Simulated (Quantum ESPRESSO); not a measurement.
# Magnetic state of FeCO3 (Siderite) from several starts

Wanted: the moments of FeCO3 (Siderite) and the energy of each order that was tried.

Method: LDA with U = 4.5 eV on Fe d (ortho-atomic projectors); plane waves with GBRV 1.5 LDA potentials, no spin-orbit coupling, in Quantum ESPRESSO 7.5.

## (1) Set-up

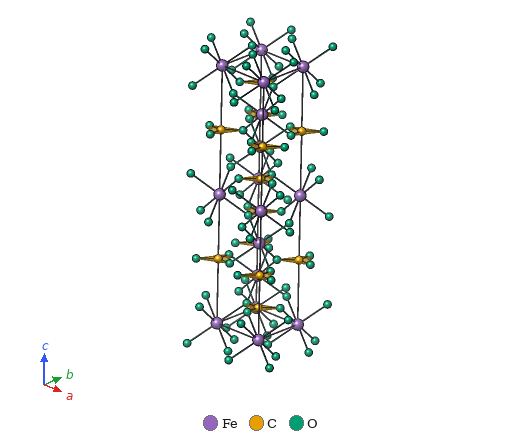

The starting structure, seen slightly off an axis (iron purple, carbon orange, oxygen teal). This picture shows the conventional cell, with its axes. Some periodic images of atoms are drawn too.

The cell comes from the Crystallography Open Database.

## (2) Run 1 (ferro ++)

The signs are those of the starting moments on the seeded atoms, the atoms that are given a moment.

Input file pw.in:

```
&CONTROL
  calculation = 'scf'
  prefix = 'pwscf'
  outdir = './tmp'
  pseudo_dir = './pseudo'
  disk_io = 'nowf'
/
&SYSTEM
  ibrav = 0
  nat = 10
  ntyp = 3
  ecutwfc = 40
  ecutrho = 280
  nbnd = 55
  occupations = 'smearing'
  smearing = 'fd'
  degauss = 0.00367493
  nspin = 2
  starting_magnetization(1) = 0.25
  starting_magnetization(2) = 0
  starting_magnetization(3) = 0
/
&ELECTRONS
  conv_thr = 2d-08
  electron_maxstep = 150
  mixing_beta = 0.3
/
ATOMIC_SPECIES
Fe     55.8450 fe_lda_v1.5.uspp.F.UPF
C      12.0110 c_lda_v1.2.uspp.F.UPF
O      15.9990 o_lda_v1.2.uspp.F.UPF
CELL_PARAMETERS angstrom
   2.3443500000    1.3535111036    5.1243333333
  -2.3443500000    1.3535111036    5.1243333333
   0.0000000000   -2.7070222071    5.1243333333
ATOMIC_POSITIONS crystal
Fe      0.0000000000    0.0000000000    0.0000000000
Fe      0.5000000000    0.5000000000    0.5000000000
C       0.2500000000    0.2500000000    0.2500000000
C       0.7500000000    0.7500000000    0.7500000000
O       0.5243000000    0.9757000000    0.2500000000
O       0.2500000000    0.5243000000    0.9757000000
O       0.9757000000    0.2500000000    0.5243000000
O       0.4757000000    0.0243000000    0.7500000000
O       0.7500000000    0.4757000000    0.0243000000
O       0.0243000000    0.7500000000    0.4757000000
K_POINTS automatic
6 6 6 0 0 0
HUBBARD {ortho-atomic}
U Fe-3d 4.5000
```

Launch:

```
OMP_NUM_THREADS=1 mpirun -n 4 pw.x -nk 4 -in pw.in > pw.out
```

What it wrote:

```text
Program PWSCF v.7.5 starts

     Message from routine setup:
     using ibrav=0 with symmetry is DISCOURAGED, use correct ibrav instead

     K-points division:     npool     =       4
     Subspace diagonalization in iterative solution of the eigenvalue problem:

     G-vector sticks info
     --------------------
     sticks:   dense  smooth     PW     G-vecs:    dense   smooth      PW
     Sum        1979    1125    347                52095    22497    3837

     Using Slab Decomposition

     bravais-lattice index     =            0
     lattice parameter (alat)  =      10.9517  a.u.
     unit-cell volume          =     658.3692 (a.u.)^3
     number of atoms/cell      =           10
     number of atomic types    =            3
     number of electrons       =        76.00
     number of Kohn-Sham states=           55
     kinetic-energy cutoff     =      40.0000  Ry
     charge density cutoff     =     280.0000  Ry
     scf convergence threshold =      2.0E-08
     mixing beta               =       0.3000
     number of iterations used =            8  plain     mixing
     Exchange-correlation= SLA  PZ   NOGX NOGC
                           (   1   1   0   0   0   0   0)
     Hubbard projectors: ortho-atomic
     Hubbard parameters of DFT+U (Dudarev formulation) in eV:
     U(Fe-3d) =  4.5000

     Internal variables: lda_plus_u =T, lda_plus_u_kind = 0

     Internal variables: orbital_resolved =F, hub_pot_fix =F, apply_U = F

     celldm(1)=  10.951735  celldm(2)=   0.000000  celldm(3)=   0.000000
     celldm(4)=   0.000000  celldm(5)=   0.000000  celldm(6)=   0.000000

     crystal axes: (cart. coord. in units of alat)
               a(1) = (   0.404518   0.233549   0.884206 )
               a(2) = (  -0.404518   0.233549   0.884206 )
               a(3) = (   0.000000  -0.467098   0.884206 )

     reciprocal axes: (cart. coord. in units 2 pi/alat)
               b(1) = (  1.236037  0.713627  0.376986 )
               b(2) = ( -1.236037  0.713627  0.376986 )
               b(3) = (  0.000000 -1.427253  0.376986 )

     PseudoPot. # 1 for Fe read from file:
     fe_lda_v1.5.uspp.F.UPF
     Pseudo is Ultrasoft + core correction, Zval = 16.0
     Generated by new atomic code, or converted to UPF format
     Using radial grid of  861 points,  6 beta functions with:
                l(1) =   0
                l(2) =   0
                l(3) =   1
                l(4) =   1
                l(5) =   2
                l(6) =   2
     Q(r) pseudized with  8 coefficients,  rinner =    1.000   1.000   1.000
                                                       1.000   1.000

     PseudoPot. # 2 for C  read from file:
     c_lda_v1.2.uspp.F.UPF
     Pseudo is Ultrasoft + core correction, Zval =  4.0
     Generated by new atomic code, or converted to UPF format
     Using radial grid of  721 points,  4 beta functions with:
                l(1) =   0
                l(2) =   0
                l(3) =   1
                l(4) =   1
     Q(r) pseudized with  8 coefficients,  rinner =    1.100   1.100   1.100

     PseudoPot. # 3 for O  read from file:
     o_lda_v1.2.uspp.F.UPF
     Pseudo is Ultrasoft + core correction, Zval =  6.0
     Generated by new atomic code, or converted to UPF format
     Using radial grid of  737 points,  5 beta functions with:
                l(1) =   0
                l(2) =   0
                l(3) =   1
                l(4) =   1
                l(5) =   2
     Q(r) pseudized with  8 coefficients,  rinner =    0.900   0.900   0.900
                                                       0.900   0.900

     atomic species   valence    mass     pseudopotential
     Fe               16.00    55.84500     Fe( 1.00)
     C                 4.00    12.01100     C ( 1.00)
     O                 6.00    15.99900     O ( 1.00)

     Starting magnetic structure
     atomic species   magnetization
     Fe              0.250
     C               0.000
     O               0.000

     12 Sym. Ops., with inversion, found ( 6 have fractional translation)

   Cartesian axes

     site n.     atom                  positions (alat units)
         1        Fe     tau(   1) = (   0.0000000   0.0000000   0.0000000  )
         2        Fe     tau(   2) = (   0.0000000   0.0000000   1.3263085  )
         3        C      tau(   3) = (   0.0000000   0.0000000   0.6631543  )
         4        C      tau(   4) = (   0.0000000   0.0000000   1.9894628  )
         5        O      tau(   5) = (  -0.1825997   0.2335489   1.5473600  )
         6        O      tau(   6) = (  -0.1109594  -0.2749104   1.5473600  )
         7        O      tau(   7) = (   0.2935591   0.0413615   1.5473600  )
         8        O      tau(   8) = (   0.1825997  -0.2335489   1.1052571  )
         9        O      tau(   9) = (   0.1109594   0.2749104   1.1052571  )
        10        O      tau(  10) = (  -0.2935591  -0.0413615   1.1052571  )

     number of k points=    32  Fermi-Dirac smearing, width (Ry)=  0.0037
                       cart. coord. in units 2pi/alat
        k(    1) = (   0.0000000   0.0000000   0.0000000), wk =   0.0046296
        k(    2) = (   0.0000000  -0.2378755   0.0628310), wk =   0.0277778
        k(    3) = (   0.0000000  -0.4757510   0.1256621), wk =   0.0277778
        k(    4) = (   0.0000000   0.7136265  -0.1884931), wk =   0.0138889
        k(    5) = (  -0.2060062  -0.1189378   0.1256621), wk =   0.0277778
        [... 27 further k-points ...]

     Dense  grid:    52095 G-vectors     FFT dimensions: (  60,  60,  60)

     Smooth grid:    22497 G-vectors     FFT dimensions: (  48,  48,  48)

     Check: negative core charge=   -0.000026
     Generating pointlists ...
     new r_m :   0.1525 (alat units)  1.6706 (a.u.) for type    1
     new r_m :   0.0915 (alat units)  1.0025 (a.u.) for type    2
     new r_m :   0.0915 (alat units)  1.0025 (a.u.) for type    3

     Initial potential from superposition of free atoms

     starting charge      73.9999, renormalised to      76.0000

     STARTING HUBBARD OCCUPATIONS:

     =================== HUBBARD OCCUPATIONS ===================
     ------------------------ ATOM    1 ------------------------
     Tr[ns(  1)] (up, down, total) =   5.00000  0.00000  5.00000
     Atomic magnetic moment for atom   1 =   5.00000
     [... lines left out ...]
     ------------------------ ATOM    2 ------------------------
     Tr[ns(  2)] (up, down, total) =   5.00000  0.00000  5.00000
     Atomic magnetic moment for atom   2 =   5.00000
     [... lines left out ...]
     Number of occupied Hubbard levels =   10.0000

     Atomic wfc used for Hubbard projectors are orthogonalized

     Starting wfcs are   58 randomized atomic wfcs

     Self-consistent Calculation

     iteration #  1     ecut=    40.00 Ry     beta= 0.30
     Davidson diagonalization with overlap
     ethr =  1.00E-02,  avg # of iterations =  6.3

     =================== HUBBARD OCCUPATIONS ===================
     ------------------------ ATOM    1 ------------------------
     Tr[ns(  1)] (up, down, total) =   4.96685  1.10465  6.07150
     Atomic magnetic moment for atom   1 =   3.86221
     [... lines left out ...]
     ------------------------ ATOM    2 ------------------------
     Tr[ns(  2)] (up, down, total) =   4.96685  1.10465  6.07150
     Atomic magnetic moment for atom   2 =   3.86221
     [... lines left out ...]
     Number of occupied Hubbard levels =   12.1430

     Threshold (ethr) on eigenvalues was too large:
     Diagonalizing with lowered threshold

     Davidson diagonalization with overlap
     ethr =  8.36E-04,  avg # of iterations =  1.4

     total energy              =    -716.99260738 Ry
     estimated scf accuracy    <       0.62131490 Ry

     total magnetization       =     8.00 Bohr mag/cell
     absolute magnetization    =     8.05 Bohr mag/cell

     iteration #  2     ecut=    40.00 Ry     beta= 0.30
     Davidson diagonalization with overlap
     ethr =  8.18E-04,  avg # of iterations =  2.4

     total energy              =    -717.08070454 Ry
     estimated scf accuracy    <       0.13493402 Ry

     total magnetization       =     8.00 Bohr mag/cell
     absolute magnetization    =     8.00 Bohr mag/cell

     iteration #  3     ecut=    40.00 Ry     beta= 0.30
     Davidson diagonalization with overlap
     ethr =  1.78E-04,  avg # of iterations =  3.7

     total energy              =    -717.09008689 Ry
     estimated scf accuracy    <       0.04844939 Ry

     total magnetization       =     8.00 Bohr mag/cell
     absolute magnetization    =     8.01 Bohr mag/cell

     [... further iterations left out ...]

     iteration # 14     ecut=    40.00 Ry     beta= 0.30
     Davidson diagonalization with overlap
     ethr =  1.93E-08,  avg # of iterations =  1.5

     total energy              =    -717.09679049 Ry
     estimated scf accuracy    <       0.00000683 Ry

     total magnetization       =     8.00 Bohr mag/cell
     absolute magnetization    =     8.02 Bohr mag/cell

     iteration # 15     ecut=    40.00 Ry     beta= 0.30
     Davidson diagonalization with overlap
     ethr =  8.99E-09,  avg # of iterations =  2.6

     total energy              =    -717.09684644 Ry
     estimated scf accuracy    <       0.00000016 Ry

     total magnetization       =     8.00 Bohr mag/cell
     absolute magnetization    =     8.02 Bohr mag/cell

     iteration # 16     ecut=    40.00 Ry     beta= 0.30
     Davidson diagonalization with overlap
     ethr =  2.14E-10,  avg # of iterations =  2.2

     total energy              =    -717.09684749 Ry
     estimated scf accuracy    <       0.00000010 Ry

     total magnetization       =     8.00 Bohr mag/cell
     absolute magnetization    =     8.02 Bohr mag/cell

     iteration # 17     ecut=    40.00 Ry     beta= 0.30
     Davidson diagonalization with overlap
     ethr =  1.26E-10,  avg # of iterations =  1.5

     Magnetic moment per site  (integrated on atomic sphere of radius R)
     atom   1 (R=0.153)  charge= 13.4770  magn=  3.5029
     atom   2 (R=0.153)  charge= 13.4770  magn=  3.5029
     atom   3 (R=0.092)  charge=  1.3096  magn=  0.0085
     atom   4 (R=0.092)  charge=  1.3096  magn=  0.0085
     atom   5 (R=0.092)  charge=  3.2973  magn=  0.0465
     atom   6 (R=0.092)  charge=  3.2973  magn=  0.0465
     atom   7 (R=0.092)  charge=  3.2973  magn=  0.0465
     atom   8 (R=0.092)  charge=  3.2973  magn=  0.0465
     atom   9 (R=0.092)  charge=  3.2973  magn=  0.0465
     atom  10 (R=0.092)  charge=  3.2973  magn=  0.0465

     End of self-consistent calculation

     =================== HUBBARD OCCUPATIONS ===================
     ------------------------ ATOM    1 ------------------------
     Tr[ns(  1)] (up, down, total) =   4.95674  1.18483  6.14157
     Atomic magnetic moment for atom   1 =   3.77192
     [... lines left out ...]
     ------------------------ ATOM    2 ------------------------
     Tr[ns(  2)] (up, down, total) =   4.95674  1.18483  6.14157
     Atomic magnetic moment for atom   2 =   3.77192
     [... lines left out ...]
     Number of occupied Hubbard levels =   12.2831

     [... lines left out ...]
     the Fermi energy is     9.1937 ev

!    total energy              =    -717.09684787 Ry
     estimated scf accuracy    <       0.00000002 Ry
     smearing contrib. (-TS)   =      -0.00483862 Ry
     internal energy E=F+TS    =    -717.09200925 Ry

     The total energy is F=E-TS. E is the sum of the following terms:
     one-electron contribution =    -398.63602869 Ry
     hartree contribution      =     235.50968003 Ry
     xc contribution           =    -108.17833958 Ry
     ewald contribution        =    -446.02373258 Ry
     Hubbard energy            =       0.23641157 Ry

     total magnetization       =     8.00 Bohr mag/cell
     absolute magnetization    =     8.02 Bohr mag/cell

     convergence has been achieved in  17 iterations

=------------------------------------------------------------------------------=
   JOB DONE.
=------------------------------------------------------------------------------=
```

Wall time 1.7 min (4 MPI ranks of Arm Neoverse V2, shared host); peak memory 0.73 GiB; 6.8 min of CPU time.

Spin moment in the atom's sphere by atom:

```
atom  spin moment in the atom's sphere (μB)
 Fe1                                   3.50
 Fe2                                   3.50
  C3                                   0.01
  C4                                   0.01
  O5                                   0.05
  O6                                   0.05
  O7                                   0.05
  O8                                   0.05
  O9                                   0.05
 O10                                   0.05
```

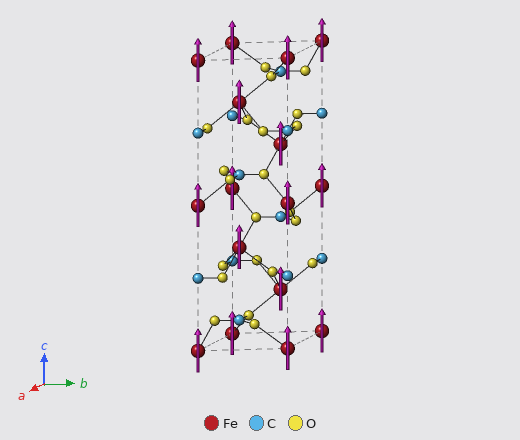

Spin moment in the atom's sphere as arrows, the longest 3.50 μB. Up and down stand for the sign. Arrows give size and sign along the axis of quantisation, drawn up and down the page. Bonds to atoms that aren't drawn are left out. Some periodic images of atoms are drawn too.

Read from the output:

```
smearing term TS       : 0.06583 eV
magnetization          : 8 μB
absolute magnetization : 8.018 μB
final state            : ferromagnetic
```

[end of part 1 of 2]

[Logs and program files are shortened in this print: banners, set-up blocks, solver, clock and traceback lines can be left out without a mark of their own.]

[Logs are printed without paths, hosts, clocks, repeated set-up lines and the standing remarks that a program may print on its own settings, such as how far it seeks lower states.]

[Hosts, paths, dates, database ids (printed as entryN), source tags and the programs' standing remarks are cut or masked in the printed files.]

[Where a cell is said to come from a database of computed structures, the database is the Materials Project.]
